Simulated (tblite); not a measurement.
**C$_{7}$H$_{16}$OS: geometry relaxation (part 1 of 2)**

The run: geometry relaxation of C$_{7}$H$_{16}$OS, SMILES CC[C@H](C)OCCSC. Method and program: GFN2-xTB geometry optimisation, gas phase (tblite 0.8.0).

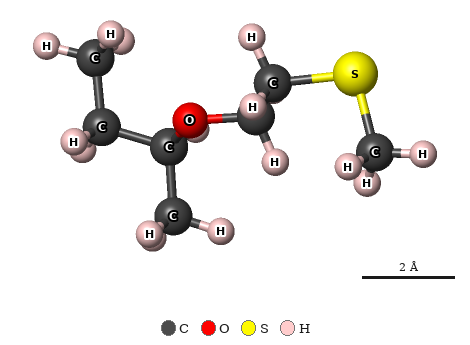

**Figure 1.** The starting structure (ball-and-stick view, seen at a tilt).

**The input**
```
{"job": {"xc": "GFN2-xTB", "basis": "xTB", "kind": "relax"}, "charge": 0, "multiplicity": 1}
C     -3.137800     1.009000     0.161500
C     -2.705400    -0.421800    -0.079100
C     -1.291000    -0.510400    -0.689100
C     -0.937300    -1.955600    -0.980700
O     -0.374100     0.061800     0.244900
C      0.850100     0.484100    -0.366100
C      1.703000     1.165800     0.706100
S      3.308300     1.767800     0.077400
C      4.182200     0.181700    -0.064700
H     -3.159700     1.573400    -0.772100
H     -2.488100     1.525000     0.864500
H     -4.162500     1.026700     0.580100
H     -2.715300    -0.945900     0.906000
H     -3.424600    -0.923200    -0.724100
H     -1.297500     0.073500    -1.627100
H     -0.854500    -2.529700    -0.026700
H      0.032400    -2.035800    -1.473600
H     -1.686700    -2.448700    -1.609800
H      1.373400    -0.383900    -0.765800
H      0.643100     1.190700    -1.168800
H      1.150900     2.029300     1.115200
H      1.866400     0.492600     1.560200
H      4.184600    -0.330700     0.906400
H      5.207500     0.370200    -0.356000
H      3.721700    -0.441500    -0.828300
```

The first line tells a small driver script what to run in tblite; the rest is the geometry in Å.

Run on 1 CPU thread, shared host.

Launched with:
```bash
OMP_NUM_THREADS=1 python <driver script> task.json out
```

**Log**
```
step      E/eV     max force
  0    -828.55734    1.103
  1    -828.62349    0.338
  2    -828.63457    0.264
  3    -828.64294    0.153
  4    -828.64764    0.123
  5    -828.64996    0.111
  6    -828.65146    0.099
  7    -828.65267    0.078
  8    -828.65368    0.066
  9    -828.65442    0.057
 10    -828.65485    0.049
 11    -828.65512    0.044
 12    -828.65536    0.033
 13    -828.65536    0.033
 14    -828.65548    0.027
 15    -828.65568    0.023
 16    -828.65577    0.026
 17    -828.65602    0.030
 18    -828.65617    0.027
 19    -828.65631    0.030
 20    -828.65644    0.029
 21    -828.65660    0.028
 22    -828.65679    0.027
 23    -828.65698    0.038
 24    -828.65719    0.046
 25    -828.65744    0.045
 26    -828.65770    0.050
 27    -828.65789    0.033
 28    -828.65802    0.030
 29    -828.65814    0.032
 30    -828.65833    0.048
 31    -828.65861    0.061
 32    -828.65895    0.054
 33    -828.65926    0.039
 34    -828.65952    0.041
 35    -828.65977    0.036
 36    -828.66000    0.036
 37    -828.66020    0.029
 38    -828.66033    0.024
 39    -828.66043    0.028
 40    -828.66053    0.029
 41    -828.66063    0.025
 42    -828.66072    0.019
 43    -828.66080    0.023
 44    -828.66089    0.026
 45    -828.66100    0.030
 46    -828.66113    0.035
 47    -828.66123    0.026
 48    -828.66131    0.019
 49    -828.66136    0.017
 50    -828.66142    0.016
 51    -828.66148    0.017
 52    -828.66155    0.019
 53    -828.66162    0.024
 54    -828.66170    0.023
 55    -828.66180    0.028
 56    -828.66188    0.022
 57    -828.66194    0.014
 58    -828.66196    0.013
 59    -828.66199    0.011
 60    -828.66201    0.014
 61    -828.66204    0.013
 62    -828.66206    0.011
 63    -828.66208    0.009
 64    -828.66210    0.012
 65    -828.66213    0.015
 66    -828.66216    0.015
 67    -828.66219    0.014
 68    -828.66222    0.012
 69    -828.66224    0.012
 70    -828.66227    0.013
 71    -828.66231    0.019
 72    -828.66236    0.019
 73    -828.66241    0.015
 74    -828.66246    0.017
 75    -828.66251    0.014
 76    -828.66256    0.017
 77    -828.66260    0.014
 78    -828.66265    0.013
 79    -828.66268    0.012
 80    -828.66271    0.011
 81    -828.66272    0.009
 82    -828.66273    0.007
 83    -828.66274    0.006
 84    -828.66275    0.006
 85    -828.66276    0.008
 86    -828.66277    0.009
 87    -828.66279    0.010
 88    -828.66281    0.011
 89    -828.66283    0.011
 90    -828.66286    0.014
 91    -828.66289    0.015
 92    -828.66292    0.010
 93    -828.66294    0.009
 94    -828.66296    0.009
 95    -828.66298    0.011
 96    -828.66300    0.011
 97    -828.66301    0.009
 98    -828.66302    0.009
 99    -828.66304    0.011
100    -828.66305    0.011
101    -828.66306    0.006
102    -828.66307    0.007
103    -828.66308    0.009
104    -828.66310    0.010
105    -828.66312    0.010
106    -828.66314    0.011
107    -828.66316    0.012
108    -828.66317    0.015
109    -828.66320    0.016
110    -828.66323    0.012
111    -828.66326    0.014
112    -828.66330    0.016
113    -828.66334    0.014
114    -828.66339    0.015
115    -828.66344    0.017
116    -828.66349    0.013
117    -828.66354    0.014
118    -828.66359    0.014
119    -828.66365    0.020
120    -828.66370    0.020
121    -828.66374    0.012
122    -828.66377    0.011
123    -828.66379    0.010
124    -828.66381    0.014
125    -828.66383    0.015
126    -828.66385    0.008
127    -828.66386    0.006
128    -828.66386    0.005
129    -828.66387    0.005
130    -828.66388    0.005
131    -828.66388    0.005
132    -828.66389    0.005
133    -828.66389    0.004
134    -828.66390    0.005
135    -828.66390    0.005
136    -828.66391    0.007
137    -828.66392    0.007
138    -828.66393    0.007
139    -828.66394    0.009
140    -828.66396    0.010
141    -828.66397    0.012
142    -828.66399    0.010
143    -828.66400    0.008
144    -828.66401    0.007
145    -828.66402    0.007
146    -828.66403    0.011
147    -828.66405    0.012
148    -828.66407    0.012
149    -828.66410    0.012
150    -828.66412    0.011
151    -828.66414    0.013
152    -828.66416    0.012
153    -828.66418    0.010
154    -828.66421    0.011
155    -828.66424    0.012
156    -828.66427    0.014
157    -828.66431    0.012
158    -828.66434    0.014
159    -828.66436    0.013
160    -828.66437    0.009
161    -828.66438    0.006
162    -828.66439    0.005
163    -828.66439    0.005
164    -828.66441    0.006
165    -828.66441    0.005
166    -828.66442    0.006
167    -828.66443    0.007
168    -828.66444    0.006
169    -828.66445    0.005
170    -828.66445    0.004
```

**Trajectory as extended XYZ (Å, eV, eV/Å), 12 frames, from step=0 to step=170**
```
25
Properties=species:S:1:pos:R:3:forces:R:3 step=0 energy=-828.55734
C    -3.1378    1.0090    0.1615   -0.7720   0.4100   0.0900
C    -2.7054   -0.4218   -0.0791    0.2890  -0.2740   0.8960
C    -1.2910   -0.5104   -0.6891   -0.4880   0.1250   0.3650
C    -0.9373   -1.9556   -0.9807    0.2560  -0.9900   0.4130
O    -0.3741    0.0618    0.2449    0.3320   0.2230  -0.6490
C     0.8501    0.4841   -0.3661   -0.3400  -0.0580   0.8430
C     1.7030    1.1658    0.7061   -0.4250   0.0620   0.4210
S     3.3083    1.7678    0.0774   -0.2470  -0.2100   0.0910
C     4.1822    0.1817   -0.0647    0.0250  -0.3440   0.2450
H    -3.1597    1.5734   -0.7721    0.0530  -0.0330   0.0560
H    -2.4881    1.5250    0.8645    0.0870  -0.1400  -0.0810
H    -4.1625    1.0267    0.5801    0.4840  -0.0190  -0.1870
H    -2.7153   -0.9459    0.9060    0.1510   0.2060  -0.6530
H    -3.4246   -0.9232   -0.7241    0.0890  -0.0250  -0.1340
H    -1.2975    0.0735   -1.6271    0.1440  -0.0080   0.0990
H    -0.8545   -2.5297   -0.0267   -0.1620   0.4680  -0.6310
H     0.0324   -2.0358   -1.4736   -0.1070   0.0270  -0.0640
H    -1.6867   -2.4487   -1.6098    0.1760   0.2520   0.1580
H     1.3734   -0.3839   -0.7658    0.1570  -0.1250  -0.1450
H     0.6431    1.1907   -1.1688   -0.0380   0.1340  -0.2370
H     1.1509    2.0293    1.1152    0.3140  -0.1580  -0.3360
H     1.8664    0.4926    1.5602    0.1280   0.0390  -0.3410
H     4.1846   -0.3307    0.9064   -0.1000   0.1740  -0.2900
H     5.2075    0.3702   -0.3560    0.0630   0.2220  -0.0130
H     3.7217   -0.4415   -0.8283   -0.0700   0.0430   0.0830
25
Properties=species:S:1:pos:R:3:forces:R:3 step=15 energy=-828.65568
C    -3.1473    1.0174    0.1644    0.0090   0.0010  -0.0010
C    -2.6951   -0.4210   -0.0569   -0.0080   0.0080   0.0070
C    -1.2973   -0.5103   -0.6771   -0.0100  -0.0100  -0.0080
C    -0.9313   -1.9688   -0.9715    0.0000  -0.0010  -0.0050
O    -0.3786    0.0837    0.2288   -0.0030   0.0040  -0.0200
C     0.8369    0.4842   -0.3535    0.0080   0.0090   0.0040
C     1.6795    1.1553    0.7200   -0.0010   0.0050   0.0070
S     3.2746    1.7412    0.0757   -0.0140  -0.0060   0.0020
C     4.1730    0.1685   -0.0604    0.0020   0.0010  -0.0020
H    -3.1551    1.5666   -0.7752    0.0040  -0.0100   0.0030
H    -2.4721    1.5178    0.8531    0.0100  -0.0030  -0.0160
H    -4.1515    1.0367    0.5822    0.0230  -0.0020   0.0040
H    -2.6837   -0.9500    0.8968    0.0130   0.0050   0.0020
H    -3.3946   -0.9280   -0.7245    0.0000  -0.0050   0.0160
H    -1.2877    0.0622   -1.6205    0.0020   0.0030   0.0040
H    -0.8684   -2.5241   -0.0384   -0.0070   0.0060  -0.0100
H     0.0264   -2.0358   -1.4822   -0.0040  -0.0090  -0.0010
H    -1.6884   -2.4235   -1.6046    0.0030   0.0110   0.0020
H     1.3786   -0.3813   -0.7638   -0.0110   0.0040   0.0040
H     0.6547    1.1929   -1.1776    0.0010  -0.0080  -0.0010
H     1.1702    2.0407    1.0971   -0.0160  -0.0110   0.0080
H     1.8679    0.4711    1.5471   -0.0070   0.0050  -0.0030
H     4.1723   -0.3341    0.9028   -0.0050   0.0100  -0.0020
H     5.1881    0.4197   -0.3487    0.0020  -0.0070   0.0030
H     3.7182   -0.4573   -0.8225    0.0090   0.0000   0.0020
25
Properties=species:S:1:pos:R:3:forces:R:3 step=30 energy=-828.65833
C    -3.1271    1.0195    0.1616   -0.0010   0.0070   0.0030
C    -2.6880   -0.4235   -0.0453    0.0010  -0.0060   0.0000
C    -1.3028   -0.5136   -0.6895    0.0200   0.0100   0.0120
C    -0.9384   -1.9700   -0.9859   -0.0020  -0.0170  -0.0050
O    -0.3854    0.0834    0.2139    0.0120   0.0020   0.0460
C     0.8343    0.4808   -0.3578   -0.0010  -0.0060  -0.0040
C     1.6673    1.1505    0.7234    0.0020  -0.0010  -0.0090
S     3.2585    1.7437    0.0797    0.0100   0.0280   0.0040
C     4.1661    0.1766   -0.0520    0.0010   0.0020   0.0040
H    -3.1596    1.5491   -0.7883   -0.0140   0.0010  -0.0050
H    -2.4239    1.5258    0.8163    0.0080   0.0170   0.0000
H    -4.1153    1.0564    0.6129   -0.0050  -0.0030   0.0060
H    -2.6457   -0.9355    0.9167   -0.0150   0.0060   0.0120
H    -3.4015   -0.9454   -0.6843   -0.0210  -0.0010  -0.0040
H    -1.3005    0.0607   -1.6309   -0.0080   0.0080  -0.0190
H    -0.8864   -2.5271   -0.0540    0.0050  -0.0140   0.0060
H     0.0217   -2.0428   -1.4906    0.0040   0.0040  -0.0060
H    -1.6947   -2.4167   -1.6240   -0.0130  -0.0160  -0.0210
H     1.3756   -0.3871   -0.7611    0.0200  -0.0080  -0.0130
H     0.6622    1.1889   -1.1836   -0.0060   0.0050  -0.0170
H     1.1516    2.0309    1.1037   -0.0090  -0.0130   0.0000
H     1.8579    0.4629    1.5468   -0.0070   0.0040   0.0040
H     4.1584   -0.3252    0.9111    0.0070  -0.0020   0.0070
H     5.1820    0.4351   -0.3306    0.0060  -0.0130   0.0030
H     3.7227   -0.4530   -0.8176    0.0040   0.0060  -0.0060
25
Properties=species:S:1:pos:R:3:forces:R:3 step=46 energy=-828.66113
C    -3.1092    1.0312    0.1592   -0.0040  -0.0040  -0.0030
C    -2.6793   -0.4193   -0.0221    0.0090  -0.0030  -0.0020
C    -1.3042   -0.5260   -0.6878   -0.0040  -0.0040  -0.0070
C    -0.9555   -1.9823   -1.0093   -0.0070   0.0080   0.0040
O    -0.3679    0.0498    0.2105   -0.0120  -0.0080  -0.0080
C     0.8413    0.4639   -0.3716   -0.0110  -0.0090  -0.0070
C     1.6577    1.1436    0.7153   -0.0010   0.0000   0.0010
S     3.2509    1.7586    0.1028    0.0320   0.0080  -0.0120
C     4.1677    0.1962   -0.0311    0.0020  -0.0040   0.0000
H    -3.2042    1.5253   -0.8056   -0.0030   0.0010   0.0000
H    -2.3695    1.5643    0.7505   -0.0020  -0.0090  -0.0050
H    -4.0676    1.0825    0.6697   -0.0030  -0.0010   0.0010
H    -2.6210   -0.9072    0.9516   -0.0060  -0.0020  -0.0030
H    -3.4081   -0.9518   -0.6356    0.0030   0.0030   0.0130
H    -1.3103    0.0579   -1.6240    0.0090   0.0050   0.0040
H    -0.9095   -2.5591   -0.0885   -0.0110   0.0020  -0.0080
H     0.0079   -2.0499   -1.5102   -0.0220  -0.0040  -0.0030
H    -1.7127   -2.4099   -1.6608    0.0110   0.0000   0.0060
H     1.3955   -0.3945   -0.7787    0.0070  -0.0120  -0.0010
H     0.6543    1.1691   -1.1968   -0.0040   0.0090  -0.0040
H     1.1215    2.0138    1.0898    0.0040   0.0070   0.0120
H     1.8414    0.4548    1.5391    0.0050   0.0060   0.0180
H     4.1482   -0.3151    0.9270    0.0020   0.0020   0.0050
H     5.1878    0.4540   -0.2947   -0.0030   0.0100   0.0040
H     3.7338   -0.4258   -0.8081    0.0060  -0.0020  -0.0040
25
Properties=species:S:1:pos:R:3:forces:R:3 step=61 energy=-828.66204
C    -3.1095    1.0317    0.1566    0.0000  -0.0010   0.0020
C    -2.6773   -0.4186   -0.0160    0.0060  -0.0030   0.0010
C    -1.3061   -0.5290   -0.6889    0.0060  -0.0040   0.0010
C    -0.9751   -1.9864   -1.0223    0.0000   0.0000  -0.0010
O    -0.3614    0.0295    0.2125    0.0040   0.0070  -0.0100
C     0.8443    0.4547   -0.3701    0.0050   0.0030   0.0010
C     1.6591    1.1445    0.7137    0.0020  -0.0010  -0.0010
S     3.2523    1.7615    0.0969   -0.0040  -0.0080  -0.0020
C     4.1804    0.2044   -0.0230    0.0000   0.0020   0.0000
H    -3.2315    1.5132   -0.8116    0.0000   0.0010   0.0010
H    -2.3570    1.5743    0.7223   -0.0010   0.0020   0.0010
H    -4.0544    1.0855    0.6914   -0.0060   0.0020  -0.0020
H    -2.6098   -0.8983    0.9612   -0.0040  -0.0010   0.0030
H    -3.4097   -0.9590   -0.6177   -0.0010   0.0040   0.0020
H    -1.3082    0.0640   -1.6194   -0.0010  -0.0050   0.0080
H    -0.9370   -2.5703   -0.1058   -0.0020  -0.0010  -0.0040
H    -0.0139   -2.0641   -1.5250   -0.0010   0.0060  -0.0010
H    -1.7378   -2.4003   -1.6758    0.0020   0.0020  -0.0010
H     1.4068   -0.3987   -0.7782   -0.0090   0.0020   0.0040
H     0.6498    1.1601   -1.1940    0.0010  -0.0110   0.0000
H     1.1226    2.0172    1.0831    0.0010  -0.0050   0.0000
H     1.8459    0.4642    1.5442    0.0010   0.0010  -0.0030
H     4.1518   -0.3068    0.9350   -0.0020   0.0050  -0.0010
H     5.2018    0.4716   -0.2719    0.0000   0.0030   0.0020
H     3.7630   -0.4207   -0.8067    0.0040   0.0000   0.0030
```

Timing: the GFN2-xTB geometry optimisation behind this (25 atoms in its input) took 3.5 s of wall time on one thread of Intel Xeon Platinum 8259CL. The machine was shared, so the time is rough.
